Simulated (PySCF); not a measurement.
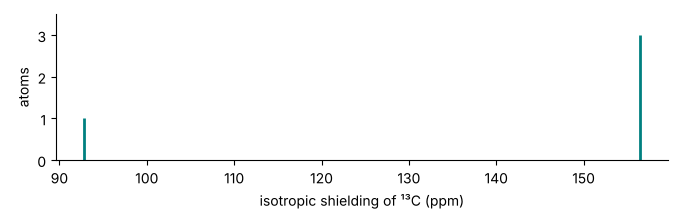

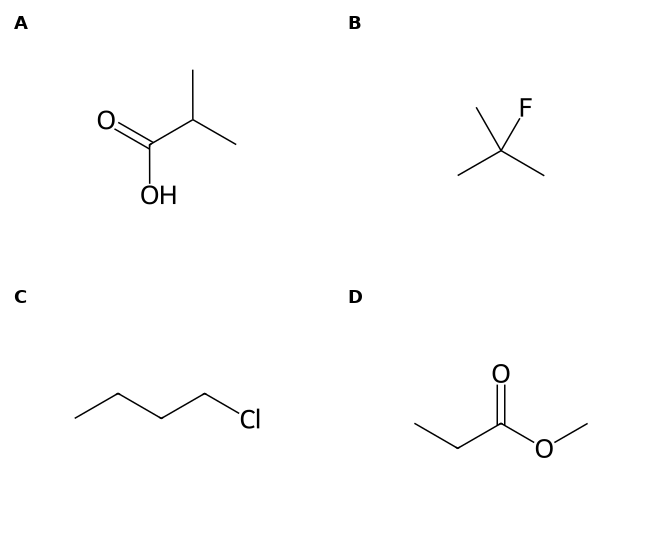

The sticks are computed shieldings of one of the molecules, for one fixed geometry (GFN2-xTB) with near-equal lines merged to their mean. Low shielding means a high chemical shift. Method: GIAO PBE0/pcSseg-1 NMR shielding, non-relativistic, gas phase (PySCF 2.14.0).

### Which molecule gives this pattern?

B, `CC(C)(C)F`. Its 4 C atoms give lines at 92.8, 156.5 (3 atoms) ppm.

Timing: 4 timed runs behind this (PBE0/pcSseg-1 NMR shielding; inputs of 14 atoms) took 8.5 to 16 s of wall time each, on one thread of Intel Xeon at 2.3 GHz (where recorded). Some hosts were shared, so the times are rough.
